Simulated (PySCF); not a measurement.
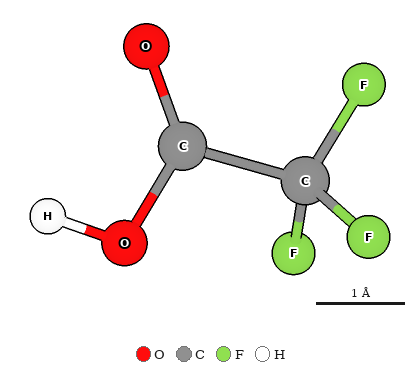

Fig. 1: The structure as given in the input (ball-and-stick view, seen at a tilt). Bond lengths as drawn: C–C 1.55 Å, C–F 1.34 to 1.35 Å, C–O 1.21 to 1.34 Å and H–O 0.98 Å.

# C$_{2}$HF$_{3}$O$_{2}$: frequency calculation

C$_{2}$HF$_{3}$O$_{2}$, SMILES O=C(O)C(F)(F)F, computed with PBE/def2-SVP displacements along normal modes, gas phase (PySCF 2.14.0).

The input sets isotopic masses.

### The input
```
{"job": {"xc": "PBE", "basis": "def2-SVP", "grid": 2, "temperatures": [250, 400], "j": false, "kind": "vib", "mass_numbers": [16, 12, 16, 12, 19, 19, 19, 1]}, "charge": 0, "multiplicity": 1}
O      0.870957     0.422652     1.466024
C      0.542279     0.141574     0.338384
O      1.364051     0.000915    -0.715731
C     -0.924888    -0.115481    -0.099089
F     -1.056449    -1.369702    -0.577739
F     -1.748365     0.037318     0.942569
F     -1.284699     0.749357    -1.069185
H      2.273343     0.171017    -0.383493
```

The first line tells a small driver script what to run in PySCF; the rest is the geometry in Å.

Run as:
```bash
OMP_NUM_THREADS=1 python <driver script> task.json out
```

### Output
```
mode    cm-1    km/mol   phi_rrr   E(+)/cm-1  E(-)/cm-1
  1     23.86     1.48      -5.9      15.29      15.78
  2    228.39     1.08      -0.5      41.20      41.40
  3    230.11     0.23      14.9      42.42      40.82
  4    380.90     1.75     -28.9      67.46      69.75
  5    413.32     0.07     -23.9      73.50      75.32
  6    493.75     1.01      -3.1      89.18      89.09
  7    573.23     7.46      11.2     103.53     102.86
  8    612.08    81.85       9.4     121.77     121.72
  9    651.66    71.46      15.5     117.79     117.10
 10    767.21    42.28       1.3     138.20     138.38
 11    780.87     4.50      86.7     143.61     137.61
 12   1125.88   285.70     136.9     208.43     198.26
 13   1168.99   287.62      23.6     211.75     210.03
 14   1182.09   206.72      28.2     214.18     211.82
 15   1240.67   146.13    -278.3     213.72     233.99
 16   1387.48    26.90     -55.4     248.00     251.76
 17   1845.81   244.02    -559.0     313.14     353.23
 18   3620.72    69.66    2568.6     752.32     567.95
```

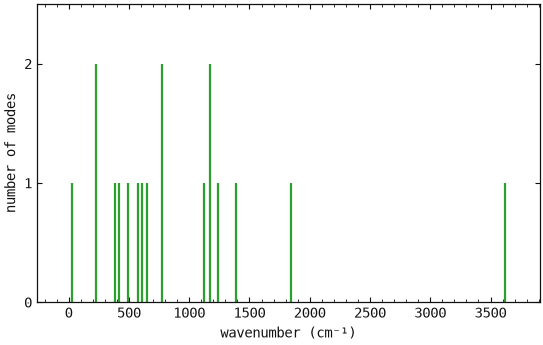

Fig. 2: Harmonic vibrational wavenumbers from the force constants; neighbouring modes closer than 16 cm⁻¹ are counted in one stick. 18 modes from 24 to 3621 cm⁻¹, none imaginary.

### Summary

| quantity | value |
| --- | --- |
| outcome | converged |
| wavenumbers, lowest and highest | 24 and 3621 cm⁻¹ |
| hardware | 1 CPU thread, shared host |
| wall time | 6.2 min |
| peak memory | 0.51 GiB |

Hardware: one thread of Intel Xeon Platinum 8488C. The machine was shared with other jobs.
